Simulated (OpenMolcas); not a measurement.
# Run report: NF3, excited-state calculation

NF3, SMILES FN(F)F, computed with CASSCF/STO-3G (OpenMolcas 26.06).

The geometry comes from this level: PBE0-D4/def2-TZVP.

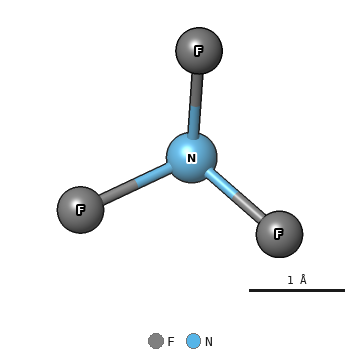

Figure 1. The structure (ball-and-stick view, seen at an oblique angle).

Input file
```
* F3N CASSCF
&GATEWAY
COORD
4
angstrom
F        0.614010       0.000340       1.066930
N        0.353420      -0.074150      -0.266250
F       -0.636280      -1.006490      -0.312240
F       -0.331150       1.080310      -0.488440
BASIS = STO-3G
GROUP = NoSym
RICD
&SEWARD
&RASSCF
FILEORB = $CurrDir/step1.ScfOrb
SPIN = 1
NACTEL = 4 0 0
INACTIVE = 15
RAS2 = 4
CIROOT = 2 2 1
ORBLISTING = Nothing
```

Machine: 1 thread of AMD EPYC (Zen 3), 128 GiB of memory available, shared host.

Run as:
```bash
export MOLCAS_MEM=1860
pymolcas step2.input > step2.log
```

What the program printed
```
--- Start Module: gateway ---

                                              &GATEWAY

                       available to each process: 1.9 GB of memory, 1 thread

++    Symmetry information:
      ---------------------

                    Character Table for C1

                             E
                    a        1  x, y, xy, Rz, z, xz, Ry, yz, Rx, I
--

++    Basis set information:
      ----------------------

      Basis set label: F.STO-3G.........

      Electronic valence basis set:
      ------------------
      Associated Effective Charge   9.000000 au
      Associated Actual Charge      9.000000 au
      Nuclear Model: Point charge

      Shell  nPrim  nBasis  Cartesian Spherical Contaminant
         s       6       2        X
         p       3       1        X

      Basis set label: N.STO-3G.........

      Electronic valence basis set:
      ------------------
      Associated Effective Charge   7.000000 au
      Associated Actual Charge      7.000000 au
      Nuclear Model: Point charge

      Shell  nPrim  nBasis  Cartesian Spherical Contaminant
         s       6       2        X
         p       3       1        X

      Basis set label: F.STO-3G.........

      Electronic valence basis set:
      ------------------
      Associated Effective Charge   9.000000 au
      Associated Actual Charge      9.000000 au
      Nuclear Model: Point charge

      Shell  nPrim  nBasis  Cartesian Spherical Contaminant
         s       6       2        X
         p       3       1        X
--

++    Molecular structure info:
      -------------------------

                    ************************************************
                    **** Cartesian Coordinates / bohr, angstrom ****
                    ************************************************

     Center  Label                x              y              z                     x              y              z
        1      F1               1.160311       0.000643       2.016205              0.614010       0.000340       1.066930
        2      N2               0.667867      -0.140123      -0.503140              0.353420      -0.074150      -0.266250
        3      F3              -1.202395      -1.901990      -0.590048             -0.636280      -1.006490      -0.312240
        4      F4              -0.625783       2.041490      -0.923018             -0.331150       1.080310      -0.488440

                    ***************************************
                    *    InterNuclear Distances / bohr    *
                    ***************************************

               1 F1            2 N2            3 F3            4 F4
    1 F1       0.000000
    2 N2       2.570878        0.000000
    3 F3       3.999368        2.570916        0.000000
    4 F4       3.999278        2.570849        3.999299        0.000000

                    *******************************************
                    *    InterNuclear Distances / angstrom    *
                    *******************************************

               1 F1            2 N2            3 F3            4 F4
    1 F1       0.000000
    2 N2       1.360450        0.000000
    3 F3       2.116375        1.360470        0.000000
    4 F4       2.116327        1.360435        2.116338        0.000000

                    **************************************
                    *    Valence Bond Angles / degree    *
                    **************************************
                          Atom centers                 Phi
                      1 F1       2 N2       3 F3       102.12
                      1 F1       2 N2       4 F4       102.12
                      3 F3       2 N2       4 F4       102.12
--

            Nuclear Potential Energy            134.27605955 au

--- Stop Module: gateway /rc=_RC_ALL_IS_WELL_ ---

--- Start Module: seward ---

                                              &SEWARD

                       available to each process: 1.9 GB of memory, 1 thread

               SEWARD will generate:
                  Multipole Moment integrals up to order  2
                  Kinetic Energy integrals
                  Nuclear Attraction integrals (point charge)
                  One-Electron Hamiltonian integrals
                  Velocity integrals
                  Orbital angular momentum around ( -0.0470   0.0099   0.0354 )
                  Velocity quadrupole around ( -0.0470   0.0099   0.0354 )
                  RI decomposed two-electron repulsion integrals stored Cholesky style
                   - acCD auxiliary basis
                   - CD Threshold:   1.00E-04

                   Integrals are discarded if absolute value <: 1.00E-14
                   Integral cutoff threshold is set to       <: 1.00E-16

            Nuclear Potential Energy            134.27605955 au

      Basis set specifications :
      Symmetry species         a
      Basis functions           20

--- Stop Module: seward /rc=_RC_ALL_IS_WELL_ ---
--- Module seward spent 1 second ---

--- Start Module: rasscf ---

                                              &RASSCF

                       available to each process: 1.9 GB of memory, 1 thread

      Header of the ONEINT file:
      --------------------------

      OrdInt status: non-squared

      Cartesian coordinates in angstrom:
      -----------------------------------------------------
      No.  Label        X            Y            Z
      -----------------------------------------------------
       1   F1         0.61401000   0.00034000   1.06693000
       2   N2         0.35342000  -0.07415000  -0.26625000
       3   F3        -0.63628000  -1.00649000  -0.31224000
       4   F4        -0.33115000   1.08031000  -0.48844000
      -----------------------------------------------------
      Nuclear repulsion energy =  134.27605955

++    Wave function specifications:
      -----------------------------

      Number of closed shell electrons          30
      Number of electrons in active shells       4
      Max number of holes in RAS1 space          0
      Max nr of electrons in RAS3 space          0
      Number of inactive orbitals               15
      Number of active orbitals                  4
      Number of secondary orbitals               1
      Spin quantum number                      0.0
      State symmetry                             1
--

++    Orbital specifications:
      -----------------------

      Symmetry species                           1
                                                 a
      Frozen orbitals                            0
      Inactive orbitals                         15
      Active orbitals                            4
      RAS1 orbitals                              0
      RAS2 orbitals                              4
      RAS3 orbitals                              0
      Secondary orbitals                         1
      Deleted orbitals                           0
      Number of basis functions                 20
--

++    CI expansion specifications:
      ----------------------------

      Number of CSFs                            20
      Number of spin combinations               21
      Number of determinants                    36
      Number of root(s) required                 2
      Root chosen for geometry opt.              2
      CI roots used                              1     2
      weights                                0.500 0.500
      highest root included in the CI            2
      max. size of the explicit Hamiltonian     20
--

++    Optimization specifications:
      ----------------------------

      RASSCF algorithm: LK RI/DF
      Maximum number of macro iterations       200
      Maximum number of SX iterations          100
      Threshold for RASSCF energy            1.000E-08
      Threshold for max MO rotation          1.000E-01
      Threshold for max BLB element          1.000E-04
      Level shift parameter                  5.000E-01
      Make Quasi-Newton update
--

      The MO-coefficients are taken from the file:
      step1.ScfOrb
      Title: SCF orbitals

      Total molecular charge    0.00

      ************************************************************************************************************************
      *                                            Wave function control section                                             *
      ************************************************************************************************************************

                                         RASSCF iterations: Energy and convergence statistics
                                         ----------------------------------------------------

          iter iter root      energy       change     param      element    value   shift minimum  type update hh:mm:ss
 Nr of preliminary CI iterations:   1
        1   1   20    0  -347.51667399    0.00E+00  -2.38E-01*  11  20 1 -3.13E-02*  0.03   0.00    SX    NO    0:00:00
        2   1   16    0  -347.52193604   -5.26E-03*  2.65E-01*  10  19 1 -9.56E-03*  0.03   0.00    SX    NO    0:00:00
        3   1   16    0  -347.52690750   -4.97E-03*  1.94E-01*  11  17 1 -6.22E-03*  0.03   0.00    SX    NO    0:00:00
        4   1   32    0  -347.53318058   -6.27E-03* -2.05E-01*  18  20 1 -1.01E-02*  0.03   0.00    SX    NO    0:00:00
        5   1   30    0  -347.54128331   -8.10E-03* -2.67E-01*  18  20 1 -1.19E-02*  0.03   2.44    QN   YES    0:00:00
        6   1   24    0  -347.54230156   -1.02E-03* -1.05E-01*  13  18 1  1.45E-02*  0.03   0.59    SX   YES    0:00:00
        7   1   20    0  -347.54674637   -4.44E-03* -1.00E-01   13  18 1  7.58E-03*  0.03   2.33    LS   YES    0:00:00
        8   1   13    0  -347.54906315   -2.32E-03* -5.89E-02    9  18 1 -8.26E-03*  0.03   1.51    QN   YES    0:00:00
        9   1   13    0  -347.54982850   -7.65E-04* -3.26E-02    9  18 1 -6.63E-03*  0.03   1.58    QN   YES    0:00:00
       10   1   12    0  -347.55024588   -4.17E-04*  4.67E-02   11  18 1  6.08E-03*  0.03   2.06    QN   YES    0:00:00
       11   1   13    0  -347.55071064   -4.65E-04*  5.61E-02   16  20 1 -5.17E-03*  0.03   2.08    QN   YES    0:00:00
       12   1   13    0  -347.55126699   -5.56E-04* -1.04E-01*  19  20 1 -4.82E-03*  0.03   2.50    QN   YES    0:00:00
       13   1   18    0  -347.55244498   -1.18E-03* -2.71E-01*   9  18 1  9.23E-03*  0.03   2.50    QN   YES    0:00:00
       14   1   22    0  -347.55441048   -1.97E-03* -6.54E-02    9  18 1  2.16E-02*  0.02   0.87    QN   YES    0:00:00
       15   1   17    0  -347.55625825   -1.85E-03*  1.89E-01*   9  18 1  2.19E-02*  0.02   2.50    QN   YES    0:00:00
       16   1   14    0  -347.56553003   -9.27E-03*  8.47E-02   11  18 1 -2.41E-02*  0.00   1.38    QN   YES    0:00:00
       17   1   41    0  -347.56937902   -3.85E-03*  5.65E-02   16  20 1  2.13E-02*  0.00   1.51    QN   YES    0:00:00
       18   1   11    0  -347.57266812   -3.29E-03* -9.48E-02   16  20 1  1.82E-02*  0.00   1.87    QN   YES    0:00:00
       19   1   10    0  -347.57466542   -2.00E-03*  1.00E-01*  16  20 1  1.01E-02*  0.00   0.94    QN   YES    0:00:00
       20   1   10    0  -347.57523677   -5.71E-04* -3.88E-02   11  18 1  5.80E-03*  0.00   0.61    QN   YES    0:00:00
       21   1    9    0  -347.57589994   -6.63E-04* -8.83E-03   15  20 1 -3.34E-03*  0.00   1.23    QN   YES    0:00:00
       22   1    8    0  -347.57598849   -8.86E-05*  7.50E-03   15  20 1 -1.30E-03*  0.00   1.64    QN   YES    0:00:00
       23   1    8    0  -347.57603010   -4.16E-05*  6.66E-03    9  17 1  7.41E-04*  0.00   1.58    QN   YES    0:00:00
       24   1    8    0  -347.57605482   -2.47E-05*  1.06E-02   15  20 1  1.01E-03*  0.00   1.96    QN   YES    0:00:00
       25   1    8    0  -347.57608195   -2.71E-05*  1.40E-02   15  20 1  1.35E-03*  0.00   1.94    QN   YES    0:00:00
       26   1    7    0  -347.57610875   -2.68E-05* -1.27E-02   15  20 1  1.09E-03*  0.00   1.82    QN   YES    0:00:00
       27   1    8    0  -347.57612806   -1.93E-05* -6.66E-03   12  18 1  6.40E-04*  0.00   1.60    QN   YES    0:00:00
       28   1    7    0  -347.57613683   -8.78E-06*  2.69E-03   19  20 1  3.78E-04*  0.00   1.47    QN   YES    0:00:00
       29   1    7    0  -347.57613996   -3.12E-06* -1.87E-03   15  20 1 -2.81E-04*  0.00   1.50    QN   YES    0:00:00
       30   1    7    0  -347.57614126   -1.31E-06* -9.73E-04   12  20 1  2.26E-04*  0.00   1.50    QN   YES    0:00:00
       31   1    6    0  -347.57614174   -4.79E-07*  4.23E-04   12  20 1  1.36E-04*  0.00   1.35    QN   YES    0:00:00
       32   1    5    0  -347.57614183   -9.28E-08* -1.41E-04   12  20 1  4.05E-05   0.00   1.24    QN   YES    0:00:00
       33   1    5    0  -347.57614188   -4.63E-08* -4.81E-05   15  18 1 -1.01E-05   0.00   1.01    QN   YES    0:00:00
       34   1    4    0  -347.57614188   -5.00E-10  -2.32E-05   13  18 1 -5.84E-06   0.00   0.60    QN   YES    0:00:00
      Convergence after 34 iterations
       35   1    4    0  -347.57614188   -3.65E-10  -2.32E-05   12  20 1 -2.87E-06   0.00   0.60    QN   YES    0:00:00

      ************************************************************************************************************************
                                                      Wave function printout:
                       occupation of active orbitals, and spin coupling of open shells (u,d: Spin up or down)
      ************************************************************************************************************************

      Note: transformation to natural orbitals
      has been made, which may change the order of the CSFs.

      printout of CI-coefficients larger than  0.05 for root  1
      energy=    -347.765264
      conf/sym  1111     Coeff  Weight
             1  2200  -0.98639 0.97297
             9  ud20   0.07088 0.00502
            12  0220   0.13236 0.01752

      printout of CI-coefficients larger than  0.05 for root  2
      energy=    -347.387019
      conf/sym  1111     Coeff  Weight
             3  2u0d  -0.98419 0.96863
            10  udud   0.08997 0.00809
            18  0u2d  -0.12939 0.01674

      Natural orbitals and occupation numbers for root  1
      sym 1:   1.953108   1.997781   0.046830   0.002281

      Natural orbitals and occupation numbers for root  2
      sym 1:   1.953739   1.046501   0.047285   0.952475

      ************************************************************************************************************************
      *                                                    Final results                                                     *
      ************************************************************************************************************************

++    Final optimization conditions:
      ------------------------------

      Average CI energy                            -347.57614188
      RASSCF energy for state  2                   -347.38701928
      Super-CI energy                                -0.00000000
      RASSCF energy change                           -0.00000000
      Max change in MO coefficients               3.283E-05
      Max non-diagonal density matrix element    -2.317E-05
      Maximum BLB matrix element                 -2.871E-06
      (orbital pair  12,  20 in symmetry   1)
      Norm of electronic gradient            1.208E-01
--

      Final state energy(ies):
      ------------------------

::    RASSCF root number  1 Total energy:   -347.76526448
::    RASSCF root number  2 Total energy:   -347.38701928
      Von Neumann Entropy (Root   1) =  0.17300

      Mulliken population analysis for root number:  1
      -----------------------------------------------

++    Molecular charges:
      ------------------

      Mulliken charges per centre
      ---------------------------

                F1      N2      F3      F4
      Total    9.0896  6.7224  9.0334  9.1545

      N-E     -0.0896  0.2776 -0.0334 -0.1545

      Total electronic charge=   34.000000

      Total            charge=   -0.000000
--

      Expectation values of various properties for root number:  1
      -----------------------------------------------------------

++    Molecular properties:
      ---------------------

      Charge (e):
                      =   -0.0000
      Dipole Moment (debye):
      Origin of the operator (angstrom)=   -0.0249    0.0052    0.0187
                   X= -2.2596E-01               Y= -4.3271E-01               Z=  1.4823E-01           Total=  5.1017E-01
      Quadrupole Moment (debye*angstrom):
      Origin of the operator (angstrom)=   -0.0249    0.0052    0.0187
                  XX= -1.7531E+01              XY=  2.9786E-01              XZ= -8.7550E-03              YY= -1.7713E+01
                  YZ=  2.0549E-01              ZZ= -1.7683E+01
      In traceless form (debye*angstrom)
                  XX=  1.6676E-01              XY=  4.4679E-01              XZ= -1.3133E-02              YY= -1.0542E-01
                  YZ=  3.0824E-01              ZZ= -6.1342E-02
--

      Von Neumann Entropy (Root   2) =  1.15934

      Mulliken population analysis for root number:  2
      -----------------------------------------------

++    Molecular charges:
      ------------------

      Mulliken charges per centre
      ---------------------------

                F1      N2      F3      F4
      Total    9.0764  7.0722  9.0792  8.7722

      N-E     -0.0764 -0.0722 -0.0792  0.2278

      Total electronic charge=   34.000000

      Total            charge=   -0.000000
--

      Expectation values of various properties for root number:  2
      -----------------------------------------------------------

++    Molecular properties:
      ---------------------

      Charge (e):
                      =   -0.0000
      Dipole Moment (debye):
      Origin of the operator (angstrom)=   -0.0249    0.0052    0.0187
                   X= -9.8643E-01               Y=  1.5274E+00               Z= -2.2495E-01           Total=  1.8321E+00
      Quadrupole Moment (debye*angstrom):
      Origin of the operator (angstrom)=   -0.0249    0.0052    0.0187
                  XX= -1.7202E+01              XY= -3.0595E-01              XZ=  4.2327E-02              YY= -1.5902E+01
                  YZ= -8.3506E-01              ZZ= -1.7070E+01
      In traceless form (debye*angstrom)
                  XX= -7.1635E-01              XY= -4.5892E-01              XZ=  6.3491E-02              YY=  1.2341E+00
                  YZ= -1.2526E+00              ZZ= -5.1778E-01
--

      Average orbitals are written to the RASORB file
      Natural orbitals for root   1 are written to the RASORB.1 file
      Natural orbitals for root   2 are written to the RASORB.2 file
      Spin density orbitals for root   1 are written to the SPDORB.1 file
      Spin density orbitals for root   2 are written to the SPDORB.2 file

--- Stop Module: rasscf /rc=_RC_ALL_IS_WELL_ ---
--- Module rasscf spent 2 seconds ---

.##################.
.# Happy landing! #.
.##################.

    Timing: Wall=4.46 User=3.65 System=0.64
```

Results in brief

```json
{"quantity": "outcome", "value": "converged"}
{"quantity": "total energy", "value": "−347.765264 hartree"}
{"quantity": "CASSCF energy", "value": "−347.765264 hartree"}
{"quantity": "basis functions", "value": "20"}
{"quantity": "wall time", "value": "5.1 s"}
{"quantity": "peak memory", "value": "0.081 GiB"}
```

Remarks

Further notes kept with the run: an active orbital turned away from the chosen space.
